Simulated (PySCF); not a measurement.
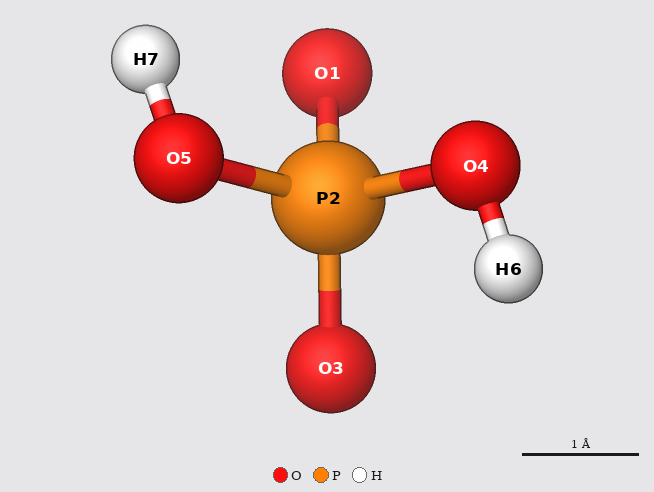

Numbered structure. Charge −1, singlet. The geometry was computed by an optimisation with PBE0-D3(BJ)/def2-SVP. No frequency run is at hand to confirm it as a minimum.

Which atoms are bonded, and how long are the bonds?

```json
{"bond": "O1–P2", "length (Å)": "1.501", "order": "delocalised"}
{"bond": "P2–O3", "length (Å)": "1.501", "order": "delocalised"}
{"bond": "P2–O4", "length (Å)": "1.672", "order": "single"}
{"bond": "P2–O5", "length (Å)": "1.672", "order": "single"}
{"bond": "O4–H6", "length (Å)": "0.964", "order": "single"}
{"bond": "O5–H7", "length (Å)": "0.964", "order": "single"}
```

The PBE0-D3(BJ)/def2-SVP geometry optimisation behind this (7 atoms in its input) took 69 s of wall time on one thread of Intel Xeon at 2.5 GHz, with a peak memory of 0.37 GiB. The host was shared, so the time is rough.
